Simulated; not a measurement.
System: CmPd₃, space group Pm-3m (No. 221), 8 atoms in the cell, AuCu3 type.

```yaml
crystal:
  lattice:
    - [4.16638, 0.00000, 0.00000]
    - [0.00000, 4.16638, 4.16638]
    - [0.00000, 0.00000, 8.33276]
  atoms:
    - { symbol: Cm, position: [0.00000, 0.00000, 0.00000] }
    - { symbol: Pd, position: [0.00000, 0.50000, 0.00000] }
    - { symbol: Pd, position: [0.50000, 0.50000, 0.75000] }
    - { symbol: Pd, position: [0.50000, 0.00000, 0.25000] }
    - { symbol: Cm, position: [0.00000, 0.00000, 0.50000] }
    - { symbol: Pd, position: [0.00000, 0.50000, 0.50000] }
    - { symbol: Pd, position: [0.50000, 0.50000, 0.25000] }
    - { symbol: Pd, position: [0.50000, 0.00000, 0.75000] }
```

Method: DFT PBE, scalar-relativistic, plane waves, PAW, spin-polarised, 8×8×4 k mesh, 420 eV cutoff, Gaussian smearing of 0.05 eV.

How will the Cm f shell be filled?

Counting eigenvalues over 0.6 as filled, Cm (atom A) has 7 filled f states (f⁷), 7 up and 0 down; the eigenvalues sum to 7.2; Cm (atom B) has 7 filled f states (f⁷), 0 up and 7 down; the eigenvalues sum to 7.2. The small eigenvalues come from mixing with neighbours' orbitals.

The run may have settled in a state above the lowest, so this need not be the ground state. Spin-orbit coupling is left out, which matters for Cm.

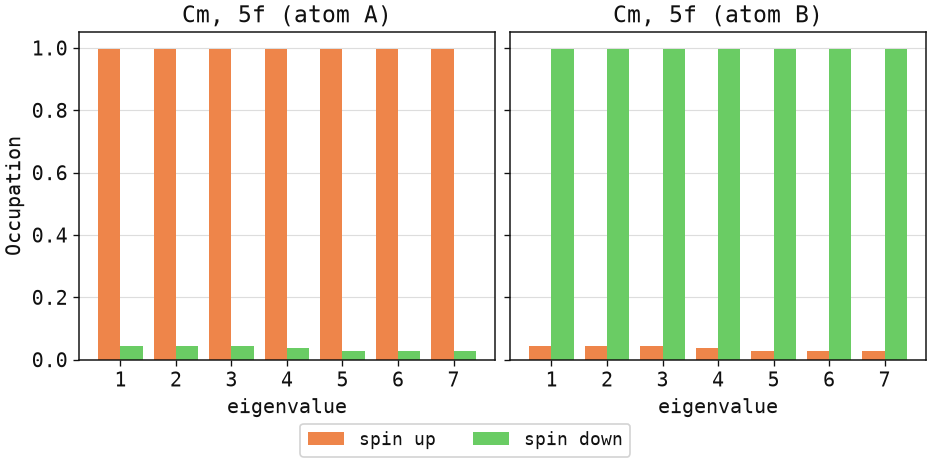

Eigenvalues of the local occupation matrix of the f shell, one panel for each unlike atom (Löwdin-orthogonalised atomic projectors).

Run time: a run of the calculation behind this (8 atoms in its input, 2 SCF iterations) took 3.8 min of wall time on 2 threads (processor not recorded). The program was a development build.
